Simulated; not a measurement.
# Phonon calculation, with input and output: CH6NOSi (charge +1)

CH6NOSi, charge +1, SMILES [NH3+][SiH2]C=O, computed with RKS PBE0/def2-SVP.

It belongs to a series of runs on one base structure; here: vibrations at the highest image of the band. Figures and captions count atoms from 1; the log counts them from 0 in places.

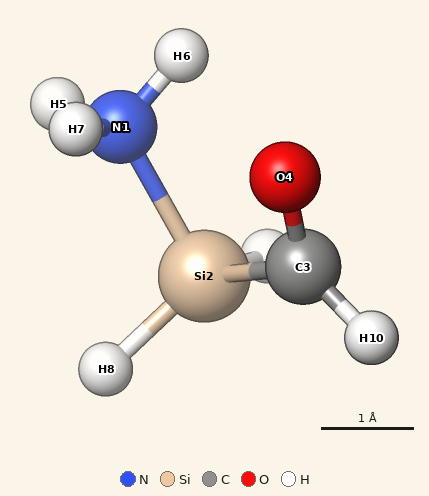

Fig. 1: The structure (ball-and-stick view, seen at a tilt; atoms are numbered from 1 in the order of the input). Bond lengths as drawn: C–H 1.12 Å, C–O 1.20 Å, C–Si 1.94 Å, H–N 1.03 Å, H–Si 1.48 Å and N–Si 1.90 Å.

## Input
```yaml
crystal:
  periodic: [false, false, false]
  atoms:
    - { symbol: "N", position_ang: [-0.770079, 0.900031, 0.456581] }
    - { symbol: Si, position_ang: [0.135464, -0.766318, 0.531568] }
    - { symbol: C, position_ang: [0.998105, -0.568836, -1.19307] }
    - { symbol: O, position_ang: [0.738447, 0.456983, -1.769009] }
    - { symbol: H, position_ang: [-1.354003, 1.104539, 1.276997] }
    - { symbol: H, position_ang: [-1.368155, 0.950177, -0.379638] }
    - { symbol: H, position_ang: [-0.099425, 1.672626, 0.343737] }
    - { symbol: H, position_ang: [0.995852, -0.650915, 1.732699] }
    - { symbol: H, position_ang: [-0.957686, -1.76235, 0.627708] }
    - { symbol: H, position_ang: [1.681493, -1.335937, -1.627553] }
total_charge: 1
basis:
  gaussian: { orbitals: def2-SVP }
hamiltonian:
  xc: pbe0
phonons: {}
```

Command:
```bash
dft run input.yaml --threads 1 --pin off --max-ram 2048MiB --backend cpu --events-out ev --progress --plain --runs-dir out
```

## Output
```
Engine: dft, aarch64-unknown-linux-gnu
Functional definition: PBE0
  parameter a = 0.25
  parameter kappa = 0.804
  parameter beta = 0.06672455060314922
  exchange = (1 - a)*pbe_x(kappa = kappa, mu = beta*pi^2/3) + a*exact_x
  correlation = pbe_c(beta = beta)
965 factors; integrals over basis functions are off by at most 3.2e-4 eV
mean field evaluation 1: about -12515.5864 eV, gradient 7.8e1 eV
mean field evaluation 2: about -12462.8246 eV, gradient 1.6e2 eV
mean field evaluation 4: about -12527.5575 eV, gradient 1.1e1 eV
mean field evaluation 8: about -12527.8290 eV, gradient 2.9e-1 eV
mean field evaluation 16: about -12527.8292 eV, gradient 8.0e-6 eV
mean field -12527.82921703 eV, -460.3892320581 hartree, gradient 8.0e-6 eV, S^2 0.000000; 0 other end points of the search recorded, 0 dependent functions left out
the calculation of the forces begins
reference -12527.82924079 eV, -460.3892329314 hartree; 20, 20 occupied and 70, 70 virtual orbitals, 965 factors
these checks for a lower state are left out or cut short: stability, starts, cluster_reference, orbital_swaps, neighbouring_geometries, increment
965 factors; integrals over basis functions are off by at most 3.2e-4 eV
mean field -12527.82903124 eV, -460.3892252305 hartree, gradient 1.3e-6 eV, S^2 0.000000; 0 other end points of the search recorded, 0 dependent functions left out
[... from here on the field's lines of each further geometry are left out, up to the last ...]
the calculation of the forces begins
reference -12527.82921293 eV, -460.3892319076 hartree; 20, 20 occupied and 70, 70 virtual orbitals, 965 factors
these checks for a lower state are left out or cut short: stability, starts, cluster_reference, orbital_swaps, neighbouring_geometries, increment
965 factors; integrals over basis functions are off by at most 3.2e-4 eV
mean field -12527.82918929 eV, -460.3892310389 hartree, gradient 1.9e-6 eV, S^2 0.000000; 0 other end points of the search recorded, 0 dependent functions left out
the calculation of the forces begins
reference -12527.82921306 eV, -460.3892319123 hartree; 20, 20 occupied and 70, 70 virtual orbitals, 965 factors
WARN: phonons: modes at or below zero, which the zero-point energy, F, S and C_V leave out: 1, the lowest at -176.03 cm⁻¹. A minimum has none, and a first-order saddle one
Total energy: -12527.82924079 eV, -460.3892329314 hartree
Atom 0 at    -0.770079     0.900031     0.456581 Å, force     0.000842     0.001772    -0.002335 eV/Å
Atom 1 at     0.135464    -0.766318     0.531568 Å, force     0.000189    -0.000811     0.000952 eV/Å
Atom 2 at     0.998105    -0.568836    -1.193070 Å, force    -0.000192     0.000689    -0.000186 eV/Å
Atom 3 at     0.738447     0.456983    -1.769009 Å, force     0.000028    -0.000941    -0.000406 eV/Å
Atom 4 at    -1.354003     1.104539     1.276997 Å, force    -0.000534    -0.000042     0.000050 eV/Å
Atom 5 at    -1.368155     0.950177    -0.379638 Å, force     0.000812    -0.000146     0.001083 eV/Å
Atom 6 at    -0.099425     1.672626     0.343737 Å, force    -0.001053    -0.000879     0.001003 eV/Å
Atom 7 at     0.995852    -0.650915     1.732699 Å, force     0.000070    -0.000181    -0.000174 eV/Å
Atom 8 at    -0.957686    -1.762350     0.627708 Å, force    -0.000078     0.000088     0.000046 eV/Å
Atom 9 at     1.681493    -1.335937    -1.627553 Å, force    -0.000083     0.000451    -0.000033 eV/Å
Dipole moment:    -0.522231     0.176719     0.747716 e Å
Vibrations: -176.03 145.43 219.62 393.88 447.42 584.63 594.15 626.34 771.75 893.15 893.73 916.10 927.02 1363.93 1393.00 1584.08 1596.73 1812.23 2291.94 2321.68 3000.06 3428.43 3515.06 3540.81 cm⁻¹, zero-point energy 2.061931 eV
```

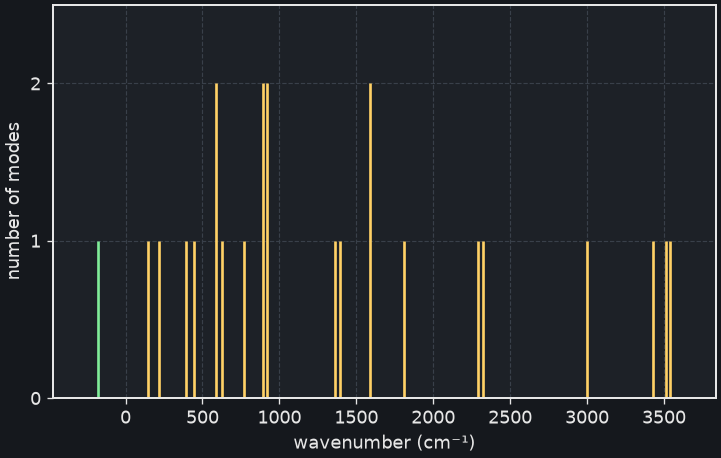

Fig. 2: Harmonic vibrational wavenumbers from the force constants; neighbouring modes closer than 17 cm⁻¹ are counted in one stick, and imaginary ones are drawn at negative wavenumbers. 24 modes from 176i to 3541 cm⁻¹, 1 imaginary beyond 8i (176i cm⁻¹): a first-order saddle point, if the geometry is stationary.

## Results in brief

| quantity | value |
| --- | --- |
| outcome | converged |
| total energy | −12527.8292 eV |
| mean-field energy | −12527.8292 eV |
| largest force (length of the vector) | 0.003 eV/Å |
| hardware | 1 thread of Arm Neoverse N1, 98 GiB of memory available, shared host |
| wall time | 4 min |
| peak memory | 0.17 GiB |
